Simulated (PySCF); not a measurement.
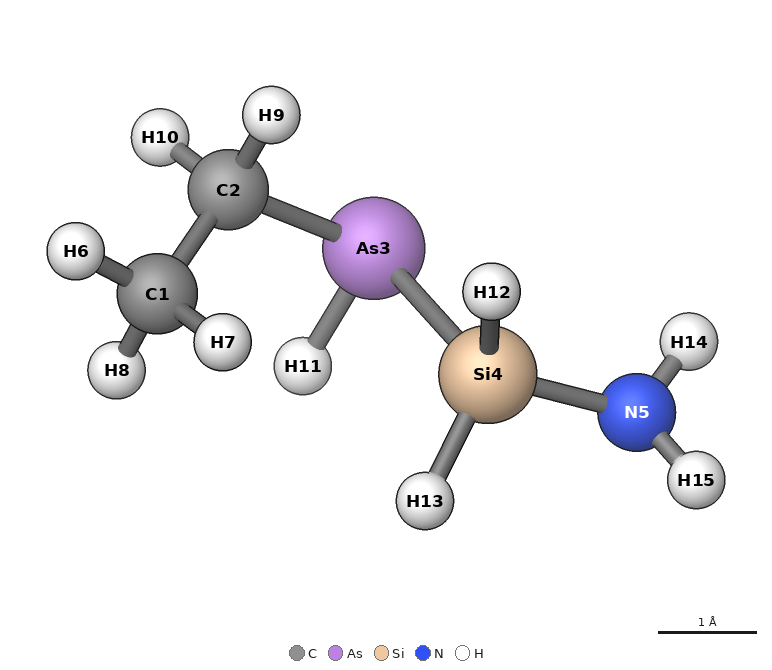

Orthographic view with a scale bar. The geometry was computed by an optimisation with PBE0-D3(BJ)/def2-SVP. No frequency run is at hand to confirm it as a minimum.

Give an XYZ file in the frame of the picture: x to the right, y up, z towards the viewer, origin at the mean of the atomic positions.

```xyz
15
C2H10AsNSi
C   -2.03   0.21   0.61
C   -1.30   1.28  -0.20
As   0.19   0.68  -1.36
Si   1.35  -0.61   0.24
N    2.88  -1.00  -0.49
H   -2.86   0.65   1.18
H   -1.36  -0.29   1.33
H   -2.45  -0.57  -0.05
H   -0.86   2.04   0.47
H   -2.00   1.81  -0.86
H   -0.54  -0.53  -1.96
H    1.39   0.23   1.48
H    0.71  -1.91   0.62
H    3.41  -0.28  -0.95
H    3.48  -1.69  -0.07
```

Cost: the PBE0-D3(BJ)/def2-SVP geometry optimisation behind this (15 atoms in its input) took 60 s (wall time) on one thread (processor not recorded).
